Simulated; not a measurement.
# S on Pd(111): change of the work function

Aim: the work function of Pd(111) at several coverages of S (fcc site), and the dipole that each adsorbate carries.

Program: an electronic-structure code. Level of theory: plane-wave DFT, PBE, built-in PAW. Results are calculated unless marked as measured.

**1. The structure**

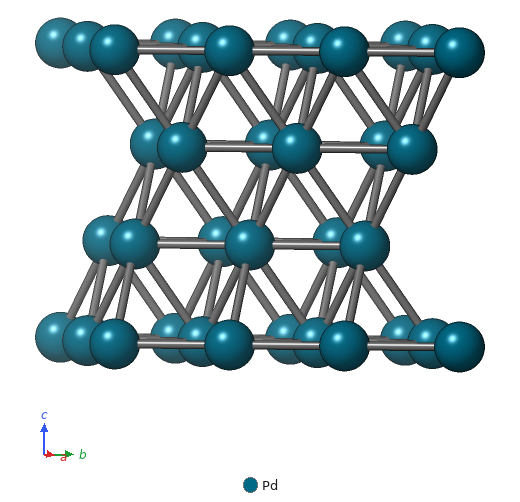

The starting structure, seen from the side, with the c axis up (palladium blue). 2×3×1 cells are drawn. Some periodic images of atoms are drawn too.

The cell holds 4 atoms: 4 Pd. Cell: a = 2.751 Å, b = 2.751 Å, c = 24.738 Å, α = 90.0°, β = 90.0°, γ = 60.0°. Vacuum lies along c.

**2. The clean slab**

The bare slab comes first, as the zero from which every change is counted. The two lowest layers are held at bulk places and the upper ones relax. The dipole correction removes the false field that a one-sided slab makes across the periodic vacuum, so each face gets a flat vacuum level of its own.

Contents of input.yaml:

```yaml
crystal:
  lattice:
    - [2.7506453788, 0.0, 0.0]
    - [1.3753226894, 2.3821287749, 0.0]
    - [0.0, 0.0, 24.7376776414]
  atoms:
    - { symbol: Pd, position: [0.0, 0.0, 0.3638174986] }
    - { symbol: Pd, position: [0.3333333333, 0.3333333333, 0.4546058329] }
    - { symbol: Pd, position: [0.6666666667, 0.6666666667, 0.5453941671] }
    - { symbol: Pd, position: [0.0, 0.0, 0.6361825014] }
kpoints:
  mp_grid: { grid: [12, 12, 1] }
hamiltonian:
  xc: pbe
scf:
  occupations: { method: fermi_dirac, width: 0.1 }
  convergence: { dr2_threshold: 1.0e-08 }
efield:
  axis: 3
  dipole_correction: true
  ramp_position: 0.97
  ramp_width: 0.06
relax:
  f_tol: 0.02
  max_steps: 60
  constraints: [{ sites: [0, 1] }]
output:
  write_potential: true
  write_density: true
  volumetric_format: npy
```

Started as:

```console
$ dft run input.yaml --threads 4 --pin off --max-ram 6144MiB --backend cpu --events-out ev --progress --plain --runs-dir out
```

Numbers of over 12 decimals in the logs are rounded to 6 here.

The log of the run:

```text
Engine: dft, x86_64-unknown-linux-gnu
Pseudopotentials: kind: paw
Pseudopotential: Pd, paw, valence charge 18, recommended cutoff 420 eV (normal), Pd.paw
Functional definition: PBE
  parameter kappa = 0.804
  parameter beta = 0.066725
  exchange = pbe_x(kappa = kappa, mu = beta*pi^2/3)
  correlation = pbe_c(beta = beta)
Crystal: 4 atoms, lattice volume = 162.091 Å³
Basis set: ecut = 420 eV, 3173 PW (Γ), exchange–correlation on 40×40×360 points (8 copies of the dense FFT grid, shifted against one another)
Bands: 44, of which v1, the nominal top of the filled ones, is band 36 counted from 1 (35 counted from 0)
Symmetry: 6 space group operations
k-points: 19 of 144 (time reversal used)
Non-local potential: Pd, projectors of the file, l = 0: 2, l = 1: 2, l = 2: 2, l = 3: 1
PAW form: soft (Blöchl's): semilocal exchange-correlation on the pseudo side does not see the compensation charge
PAW one-centre angular grid: Pd, 590 points (default); XC on 64 Gauss nodes
Initial density: superposition of atomic densities (neutral atoms: chi_scale 0, normalization atom), corrected by the library's trained network
Initial wavefunctions: pseudopotential atomic-orbital guess
Functional: x = pbe(κ = 0.804, μ = 0.219515), c = pbe(β = 0.066725)
SCF iter   1: F=—  HF=-27890.455168 eV  |F-HF|=—  |Δ(HF+E_count)|=         —  Δρ=1.07e-2  dr2=1.28e0  ethr=1.77e-3  p=0.000 e·Å  D=2.93e-13 V/Å  ΔV_dip=-0.00 eV  dr2_dipole=3.97e-8  V_vac-E_F(+/−)=4.91/4.91 eV  ⟨swp⟩=8.8  Hψ=3801  notcnv=0  defer=5
efield: sawtooth ramp at fractional position 0.9700 (set: `efield.ramp_position`, or a place that a band, a saddle search or an elastic batch's reference lends), width 0.0600; the density the first Hamiltonian is built on has a dipole p = 0.000 e·Å; the dipole correction subtracts the counter field D = 2.93e-13 V/Å, which shifts the + side's vacuum level by -0.00 eV against the − side's; the planar-averaged density in the ramp window peaks in size at 1.0e-5 e/Å³
preconditioner: auto → LDOS  [metal: Δε(μ)=0.013 eV  Ē_g=7.392 eV  σ=0.100 eV  W_gap=0.03  n_scr=18 (ndim 8)  ℏωp=18.4 eV  f_vac=0.591  D(μ)=8.60/eV (n_scr^D=102)  β→1.0]
SCF iter   2: F=—  HF=-27890.433598 eV  |F-HF|=—  |Δ(HF+E_count)|=   2.16e-2  Δρ=7.31e-3  dr2=1.75e-1  ethr=1.77e-3  p=0.000 e·Å  D=1.46e-6 V/Å  ΔV_dip=-0.00 eV  dr2_dipole=8.39e-8  V_vac-E_F(+/−)=5.24/5.24 eV  ⟨swp⟩=2.3  Hψ=1056  notcnv=0  defer=19
SCF iter   3: F=—  HF=-27890.425877 eV  |F-HF|=—  |Δ(HF+E_count)|=   7.72e-3  Δρ=2.98e-3  dr2=1.13e-1  ethr=2.44e-4  p=-0.000 e·Å  D=-3.14e-6 V/Å  ΔV_dip=0.00 eV  dr2_dipole=6.90e-8  V_vac-E_F(+/−)=5.17/5.17 eV  ⟨swp⟩=2.2  Hψ=1106  notcnv=0  defer=23
SCF iter   4: F=—  HF=-27890.422754 eV  |F-HF|=—  |Δ(HF+E_count)|=   3.12e-3  Δρ=6.69e-4  dr2=1.33e-3  ethr=1.57e-4  p=-0.000 e·Å  D=-9.12e-6 V/Å  ΔV_dip=0.00 eV  dr2_dipole=1.19e-8  V_vac-E_F(+/−)=5.25/5.25 eV  ⟨swp⟩=1.6  Hψ=832  notcnv=0  defer=23
SCF iter   5: F=—  HF=-27890.423192 eV  |F-HF|=—  |Δ(HF+E_count)|=   4.38e-4  Δρ=1.74e-4  dr2=5.12e-5  ethr=1.85e-6  p=-0.000 e·Å  D=-1.21e-6 V/Å  ΔV_dip=0.00 eV  dr2_dipole=2.35e-10  V_vac-E_F(+/−)=5.25/5.25 eV  ⟨swp⟩=2.1  Hψ=1258  notcnv=0  defer=23
SCF iter   6: F=—  HF=-27890.423229 eV  |F-HF|=—  |Δ(HF+E_count)|=   3.69e-5  Δρ=4.92e-5  dr2=8.06e-6  ethr=7.11e-8  p=-0.000 e·Å  D=-9.68e-7 V/Å  ΔV_dip=0.00 eV  dr2_dipole=5.21e-11  V_vac-E_F(+/−)=5.24/5.24 eV  ⟨swp⟩=2.5  Hψ=1397  notcnv=0  defer=23
SCF iter   7: F=—  HF=-27890.423234 eV  |F-HF|=—  |Δ(HF+E_count)|=   4.89e-6  Δρ=1.81e-5  dr2=4.03e-7  ethr=1.12e-8  p=-0.000 e·Å  D=-6.47e-7 V/Å  ΔV_dip=0.00 eV  dr2_dipole=1.79e-12  V_vac-E_F(+/−)=5.24/5.24 eV  ⟨swp⟩=3.2  Hψ=1512  notcnv=0  defer=20
SCF iter   8: F=—  HF=-27890.423235 eV  |F-HF|=—  |Δ(HF+E_count)|=   1.67e-6  Δρ=6.07e-6  dr2=5.44e-8  ethr=5.59e-10  p=-0.000 e·Å  D=-2.94e-7 V/Å  ΔV_dip=0.00 eV  dr2_dipole=6.35e-14  V_vac-E_F(+/−)=5.24/5.24 eV  ⟨swp⟩=2.6  Hψ=1458  notcnv=0  defer=20
SCF iter   9: F=-27890.423236 eV  HF=-27890.423236 eV  |F-HF|=1.11e-8  |Δ(HF+E_count)|=   2.61e-7  Δρ=1.39e-6  dr2=5.24e-9  ethr=1.39e-11  p=-0.000 e·Å  D=-1.19e-7 V/Å  ΔV_dip=0.00 eV  dr2_dipole=8.38e-14  V_vac-E_F(+/−)=5.24/5.24 eV  ⟨swp⟩=9.9  Hψ=5854  notcnv=0
SCF 1 converged in 9 iterations: F = -27890.423236 eV  dr2 = 5.24e-9
  greatest PAW one-centre occupation: 0.999 electrons in one spin orbital (limit 2), on the Pd atom at site 3 (counted from 0), in its partial waves of l = 0
relax step   1: F+E_penalty+E_count = -27890.42323570 eV  Δ(F+E_penalty+E_count) = +0.000e0 eV  max|allowed force component| = 3.166e-1 eV/Å  Δτ_max = 0.0000 Å  (9 SCF iters, accepted)
Initial density: handed on by an earlier stage of this run
Initial wavefunctions: those handed on with the density
iter 1 solved again at ethr=2.12e-4 eV; its pass at ethr=3.10e-3 eV (dr2=1.53e-1 eV) is discarded
SCF iter   1: F=—  HF=-27890.473007 eV  |F-HF|=—  |Δ(HF+E_count)|=         —  Δρ=1.03e-2  dr2=1.69e-1  ethr=2.12e-4  p=-0.000 e·Å  D=-1.13e-6 V/Å  ΔV_dip=0.00 eV  dr2_dipole=2.24e-3  V_vac-E_F(+/−)=5.27/5.27 eV  ⟨swp⟩=1.9  Hψ=3276  notcnv=0  defer=23
efield: sawtooth ramp at fractional position 0.9700 (set: `efield.ramp_position`, or a place that a band, a saddle search or an elastic batch's reference lends), width 0.0600; the density the first Hamiltonian is built on has a dipole p = -0.000 e·Å; the dipole correction subtracts the counter field D = -1.13e-6 V/Å, which shifts the + side's vacuum level by +0.00 eV against the − side's; the planar-averaged density in the ramp window peaks in size at 5.9e-6 e/Å³
preconditioner: auto → LDOS  [metal: Δε(μ)=0.027 eV  Ē_g=7.480 eV  σ=0.100 eV  W_gap=0.07  n_scr=18 (ndim 8)  ℏωp=18.4 eV  f_vac=0.586  D(μ)=8.63/eV (n_scr^D=102)  β→1.0]
SCF iter   2: F=—  HF=-27890.485252 eV  |F-HF|=—  |Δ(HF+E_count)|=   1.22e-2  Δρ=8.04e-3  dr2=2.31e-1  ethr=2.12e-4  p=0.009 e·Å  D=1.02e-2 V/Å  ΔV_dip=-0.25 eV  dr2_dipole=2.06e-2  V_vac-E_F(+/−)=5.00/5.25 eV  ⟨swp⟩=3.1  Hψ=1628  notcnv=0  defer=23
SCF iter   3: F=—  HF=-27890.436918 eV  |F-HF|=—  |Δ(HF+E_count)|=   4.83e-2  Δρ=1.43e-3  dr2=7.38e-3  ethr=2.12e-4  p=-0.000 e·Å  D=-2.15e-5 V/Å  ΔV_dip=0.00 eV  dr2_dipole=1.42e-3  V_vac-E_F(+/−)=5.26/5.25 eV  ⟨swp⟩=2.2  Hψ=1432  notcnv=0  defer=23
SCF iter   4: F=—  HF=-27890.436361 eV  |F-HF|=—  |Δ(HF+E_count)|=   5.57e-4  Δρ=7.26e-4  dr2=1.35e-3  ethr=1.03e-5  p=-0.000 e·Å  D=-2.56e-4 V/Å  ΔV_dip=0.01 eV  dr2_dipole=1.69e-4  V_vac-E_F(+/−)=5.26/5.25 eV  ⟨swp⟩=2.6  Hψ=1517  notcnv=0  defer=23
[...]
SCF iter   9: F=—  HF=-27890.436094 eV  |F-HF|=—  |Δ(HF+E_count)|=   6.09e-6  Δρ=6.82e-6  dr2=2.01e-7  ethr=3.69e-9  p=-0.001 e·Å  D=-1.18e-3 V/Å  ΔV_dip=0.03 eV  dr2_dipole=1.62e-9  V_vac-E_F(+/−)=5.28/5.25 eV  ⟨swp⟩=1.6  Hψ=936  notcnv=0  defer=23
SCF iter  10: F=—  HF=-27890.436094 eV  |F-HF|=—  |Δ(HF+E_count)|=   1.41e-7  Δρ=2.36e-6  dr2=2.47e-8  ethr=2.80e-10  p=-0.001 e·Å  D=-1.18e-3 V/Å  ΔV_dip=0.03 eV  dr2_dipole=5.36e-10  V_vac-E_F(+/−)=5.28/5.25 eV  ⟨swp⟩=1.9  Hψ=1011  notcnv=0  defer=23
SCF iter  11: F=-27890.436094 eV  HF=-27890.436094 eV  |F-HF|=3.81e-9  |Δ(HF+E_count)|=   2.10e-8  Δρ=9.20e-7  dr2=4.40e-9  ethr=1.39e-11  p=-0.001 e·Å  D=-1.17e-3 V/Å  ΔV_dip=0.03 eV  dr2_dipole=6.12e-12  V_vac-E_F(+/−)=5.28/5.25 eV  ⟨swp⟩=9.1  Hψ=5450  notcnv=0
SCF 2 converged in 11 iterations: F = -27890.436094 eV  dr2 = 4.40e-9
  greatest PAW one-centre occupation: 0.999 electrons in one spin orbital (limit 2), on the Pd atom at site 0 (counted from 0), in its partial waves of l = 0
relax step   2: F+E_penalty+E_count = -27890.43609399 eV  Δ(F+E_penalty+E_count) = -1.286e-2 eV  max|allowed force component| = 1.195e-1 eV/Å  Δτ_max = 0.1491 Å  (11 SCF iters, accepted)
SCF iter   1: F=—  HF=-27890.441862 eV  |F-HF|=—  |Δ(HF+E_count)|=         —  Δρ=3.46e-3  dr2=5.32e-2  ethr=1.86e-4  p=-0.001 e·Å  D=-1.17e-3 V/Å  ΔV_dip=0.03 eV  dr2_dipole=1.25e-2  V_vac-E_F(+/−)=5.27/5.24 eV  ⟨swp⟩=3.7  Hψ=1882  notcnv=0  defer=23
efield: sawtooth ramp at fractional position 0.9700 (set: `efield.ramp_position`, or a place that a band, a saddle search or an elastic batch's reference lends), width 0.0600; the density the first Hamiltonian is built on has a dipole p = -0.001 e·Å; the dipole correction subtracts the counter field D = -1.17e-3 V/Å, which shifts the + side's vacuum level by +0.03 eV against the − side's; the planar-averaged density in the ramp window peaks in size at 4.1e-6 e/Å³
preconditioner: auto → LDOS  [metal: Δε(μ)=0.005 eV  Ē_g=7.445 eV  σ=0.100 eV  W_gap=0.01  n_scr=18 (ndim 8)  ℏωp=18.4 eV  f_vac=0.586  D(μ)=8.75/eV (n_scr^D=102)  β→1.0]
SCF iter   2: F=—  HF=-27890.442580 eV  |F-HF|=—  |Δ(HF+E_count)|=   7.18e-4  Δρ=2.46e-3  dr2=2.49e-2  ethr=7.39e-5  p=-0.004 e·Å  D=-4.16e-3 V/Å  ΔV_dip=0.10 eV  dr2_dipole=3.71e-3  V_vac-E_F(+/−)=5.35/5.25 eV  ⟨swp⟩=2.0  Hψ=1476  notcnv=0  defer=23
SCF iter   3: F=—  HF=-27890.438250 eV  |F-HF|=—  |Δ(HF+E_count)|=   4.33e-3  Δρ=5.40e-4  dr2=2.62e-3  ethr=3.45e-5  p=-0.001 e·Å  D=-7.90e-4 V/Å  ΔV_dip=0.02 eV  dr2_dipole=6.99e-4  V_vac-E_F(+/−)=5.27/5.25 eV  ⟨swp⟩=2.0  Hψ=1237  notcnv=0  defer=23
SCF iter   4: F=—  HF=-27890.438154 eV  |F-HF|=—  |Δ(HF+E_count)|=   9.57e-5  Δρ=2.67e-4  dr2=2.39e-4  ethr=3.64e-6  p=-0.001 e·Å  D=-8.37e-4 V/Å  ΔV_dip=0.02 eV  dr2_dipole=2.30e-5  V_vac-E_F(+/−)=5.27/5.25 eV  ⟨swp⟩=2.1  Hψ=1201  notcnv=0  defer=23
SCF iter   5: F=—  HF=-27890.438112 eV  |F-HF|=—  |Δ(HF+E_count)|=   4.21e-5  Δρ=6.91e-5  dr2=2.80e-5  ethr=3.32e-7  p=-0.001 e·Å  D=-7.61e-4 V/Å  ΔV_dip=0.02 eV  dr2_dipole=4.25e-6  V_vac-E_F(+/−)=5.27/5.25 eV  ⟨swp⟩=2.0  Hψ=1164  notcnv=0  defer=23
SCF iter   6: F=—  HF=-27890.438111 eV  |F-HF|=—  |Δ(HF+E_count)|=   1.17e-6  Δρ=3.89e-5  dr2=5.54e-6  ethr=3.89e-8  p=-0.001 e·Å  D=-7.43e-4 V/Å  ΔV_dip=0.02 eV  dr2_dipole=8.57e-8  V_vac-E_F(+/−)=5.27/5.25 eV  ⟨swp⟩=2.1  Hψ=1071  notcnv=0  defer=23
SCF iter   7: F=—  HF=-27890.438111 eV  |F-HF|=—  |Δ(HF+E_count)|=   2.82e-7  Δρ=2.05e-5  dr2=2.14e-6  ethr=7.69e-9  p=-0.001 e·Å  D=-7.64e-4 V/Å  ΔV_dip=0.02 eV  dr2_dipole=6.06e-14  V_vac-E_F(+/−)=5.27/5.25 eV  ⟨swp⟩=1.5  Hψ=905  notcnv=0  defer=23
SCF iter   8: F=—  HF=-27890.438111 eV  |F-HF|=—  |Δ(HF+E_count)|=   1.22e-7  Δρ=8.83e-6  dr2=3.84e-7  ethr=2.97e-9  p=-0.001 e·Å  D=-7.82e-4 V/Å  ΔV_dip=0.02 eV  dr2_dipole=7.54e-11  V_vac-E_F(+/−)=5.27/5.25 eV  ⟨swp⟩=1.6  Hψ=875  notcnv=0  defer=23
SCF iter   9: F=—  HF=-27890.438111 eV  |F-HF|=—  |Δ(HF+E_count)|=   1.20e-7  Δρ=2.88e-6  dr2=3.23e-8  ethr=5.34e-10  p=-0.001 e·Å  D=-7.82e-4 V/Å  ΔV_dip=0.02 eV  dr2_dipole=1.19e-10  V_vac-E_F(+/−)=5.27/5.25 eV  ⟨swp⟩=1.4  Hψ=891  notcnv=0  defer=23
SCF iter  10: F=-27890.438111 eV  HF=-27890.438111 eV  |F-HF|=9.07e-9  |Δ(HF+E_count)|=   6.30e-8  Δρ=1.12e-6  dr2=4.82e-9  ethr=1.39e-11  p=-0.001 e·Å  D=-7.77e-4 V/Å  ΔV_dip=0.02 eV  dr2_dipole=2.34e-11  V_vac-E_F(+/−)=5.27/5.25 eV  ⟨swp⟩=9.3  Hψ=5466  notcnv=0
SCF 3 converged in 10 iterations: F = -27890.438111 eV  dr2 = 4.82e-9
relax step   3: F+E_penalty+E_count = -27890.43811104 eV  Δ(F+E_penalty+E_count) = -2.017e-3 eV  max|allowed force component| = 1.002e-2 eV/Å  Δτ_max = 0.0431 Å  (10 SCF iters, accepted)
NSCF: frozen V_eff on 19 k-points
the band table was solved once a step of the walk had ended and its energy, with any forces and stress, was formed, with the checks that follow a solve (4651 applications of the Hamiltonian). They found nothing against the state; the energy, forces and stress were not computed again (output.eigenvalues in the input reference)
WARN: The input density's exchange-correlation potential varies sharply where the density is thin. Do not read a vacuum level from v_tot or v_xc, or from such a field of the output density. On a cell that repeats whose density bears no net charge and no dipole along the vacuum's axis use v_es (v_loc + v_h of the components); under efield.dipole_correction with no amplitude use v_es + v_field, which holds any external [...]
SCF converged after 10 iterations
Free energy (F): -27890.438111 eV
Harris-Foulkes:  -27890.438111 eV  (|F-HF|=9.07e-9)
Internal energy: -27890.160758 eV  (E = F + TS)
E sigma→0 (E₀):  -27890.299434 eV
Entropy (-TS):   -0.277353 eV (-69.338 meV/atom)
Fermi energy:    3.865219 eV
Dipole field:    D = -0.000784 V/Å  (p = -0.000703 e·Å, saw-weighted, corrected)
Work function:   Φ+ = 5.2682 eV   Φ− = 5.2488 eV
Levels:          The Fermi level and band energies are counted from a zero that moves with the ramp; work functions are not
--- Per-component energies (eV) ---
  E_band       = -1676.700698
  E_kinetic    = 2053.458325
  E_local      = -127765.330000  (includes V_loc(G=0)·N_el)
  E_nonlocal   = 869.748792
  E_hartree    = 62664.015471
  E_xc         = -672.789627
  E_vxc        = -843.766960  (∫ρ·V_xc dr)
  E_paw        = -15001.631603  (= ΣΔE_a)
  E_vpaw       = -1318.850886  (= ΣTr[D̂ρ^β])
  E_aug_tail   = 0.000881  (compensation charges beyond the density's cutoff)
  E_efield     = 0.000000  (sawtooth field / dipole correction)
  E_vefield    = 0.002175  (∫n·V_field dr)
  E_ewald      = 49962.367003
  E_smearing   = -0.277353  (= −TS)
  E_closure    = 0.000000  (closes the sum)
  Σ components = -27890.438111   (vs F -27890.438111, Δ=0.00e0)
--- Forces (eV/Å), atoms counted from 1 ---
  atom   1  Pd    -0.00000000    -0.00000000    -0.31322265
  atom   2  Pd     0.00000000    -0.00000000     0.30972269
  atom   3  Pd    -0.00000000     0.00000000    -0.00649879
  atom   4  Pd    -0.00000000     0.00000000     0.01001686
  max |Σ_I F_I| component: 1.81e-5 eV/Å
--- Band table (eV; the first three rows and the last of 19) ---
  k-point 0: bands = [... 32 lower, 2.6989, 2.9476, 2.9476, 3.4679, 3.4679, 3.7710, 3.7710, 4.2819, ... 4 higher]
  k-point 1: bands = [... 32 lower, 2.6192, 2.9508, 2.9602, 3.1225, 3.4642, 3.5262, 3.7785, 4.8762, ... 4 higher]
  k-point 2: bands = [... 32 lower, 2.5130, 2.5291, 2.9094, 2.9320, 3.4494, 3.7948, 4.0102, 5.8227, ... 4 higher]
  k-point 18: bands = [... 32 lower, 3.3435, 3.5770, 3.6104, 3.6222, 10.1875, 10.3728, 10.3815, 11.0947, ... 4 higher]
--- Relaxed structure (3 steps of the walk, 3 accepted, 0 SCFs on fresh bases) ---
  F+E_penalty+E_count = -27890.43811104 eV   max|allowed force component| = 1.002e-2 eV/Å
  atoms:
    - { symbol: Pd, position: [0.0, 0.0, 0.3638174986] }
    - { symbol: Pd, position: [0.333333, 0.333333, 0.454606] }
    - { symbol: Pd, position: [0.666667, 0.666667, 0.547339] }
    - { symbol: Pd, position: [0, 0, 0.640465] }
```

Run time: 5 s. Hardware: 4 threads of Intel Xeon 6975P-C (Granite Rapids), shared host; peak memory 0.57 GiB; 19 s of CPU time.

Step by step:

| step | energy less that of the first step (eV) | largest force component (eV/Å) |
| --- | --- | --- |
| 1 | 0.0000 | 0.3166 |
| 2 | -0.0129 | 0.1195 |
| 3 | -0.0149 | 0.0100 |

The run keeps the 6 symmetry operations that it works with, so distortions that break them were not tested.

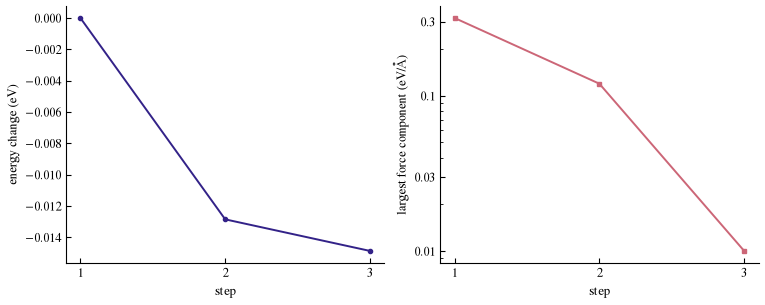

Energy and largest force along the relaxation.

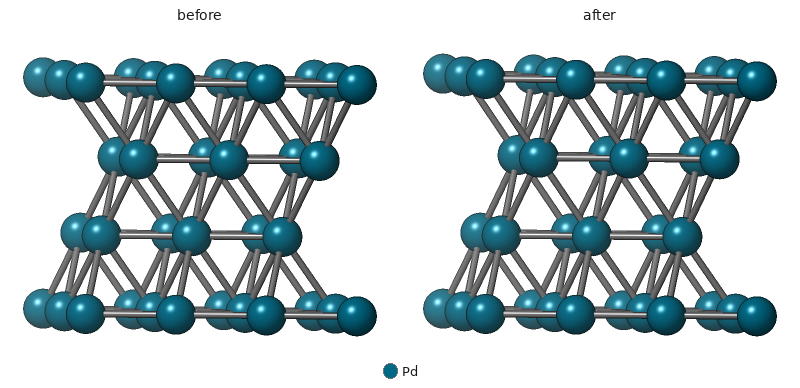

Before and after, at one scale.

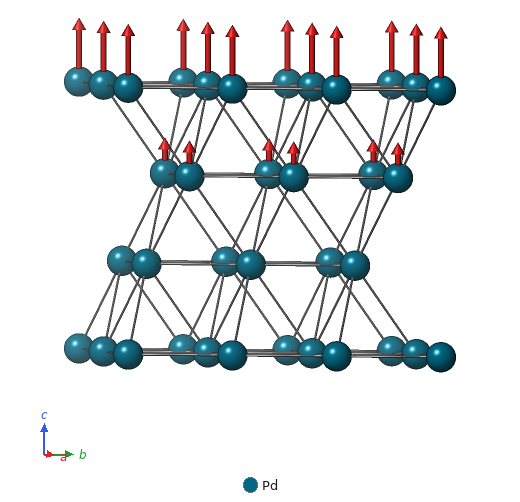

Displacements in the relaxation, exaggerated; the longest in the cell stands for 0.11 Å. 2×3×1 cells are drawn. Some periodic images of atoms are drawn too.

The atoms that moved most (Å):

| atom | dx | dy | dz | length |
| --- | --- | --- | --- | --- |
| Pd4 | 0.000 | 0.000 | 0.106 | 0.106 |
| Pd3 | 0.000 | 0.000 | 0.048 | 0.048 |

Final coordinates:

```xyz
4
Lattice="2.7506 0.0000 0.0000 1.3753 2.3821 0.0000 0.0000 0.0000 24.7377" Properties=species:S:1:pos:R:3
Pd    0.0000    0.0000    9.0000
Pd    1.3753    0.7940   11.2459
Pd    2.7506    1.5881   13.5399
Pd    0.0000    0.0000   15.8436
```

Numbers from this step:

```yaml
energy_at_zero_smearing: -27890.2994 eV
work_function_upper_face: 5.268 eV
dipole_along_the_normal: -7.03e-4 e·Å
```

Running mean over 2.246 Å of the planar mean; the ramp of the sawtooth is left out. Table of electron's electrostatic potential energy less the Fermi level by z:

| z (Å) | electron's electrostatic potential energy less the Fermi level (eV) |
| --- | --- |
| 4 | 5.25 |
| 5 | 5.25 |
| 6 | 5.19 |
| 7 | 4.40 |
| 8 | -3.11 |
| 9 | -8.25 |
| 10 | -8.48 |
| 11 | -8.56 |
| 12 | -8.24 |
| 13 | -8.35 |
| 14 | -8.28 |
| 15 | -7.94 |
| 16 | -8.01 |
| 17 | -1.45 |
| 18 | 4.73 |
| 19 | 5.23 |
| 20 | 5.27 |
| 21 | 5.27 |

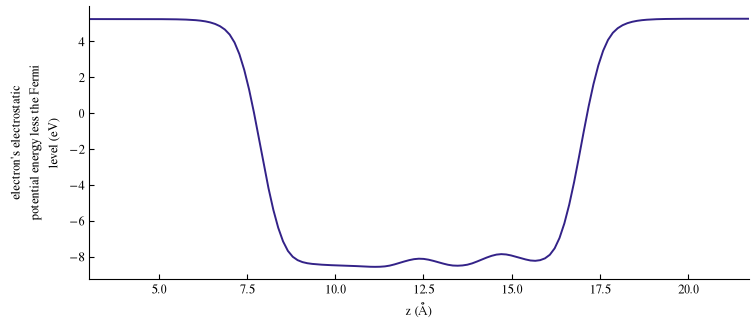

Electron's electrostatic potential energy less the Fermi level, plotted against z.

The relaxation took 3 steps and lowered the energy by 0.015 eV; the largest force on the free atoms ends at 0.010 eV/Å.

The work function of the upper face is 5.27 eV.

(Continued in part 2 of 3.)

[Logs are printed without paths, hosts, clocks, repeated set-up lines and the standing remarks that a program may print on its own settings, such as how far it seeks lower states.]

[Hosts, paths, dates, database ids (printed as entryN), source tags and the programs' standing remarks are cut or masked in the printed files.]

[Maps of the electrostatic potential energy from the program leave out the sawtooth potential of an applied field or a dipole correction, so their vacuum need not be flat; planar profiles and work functions include it.]
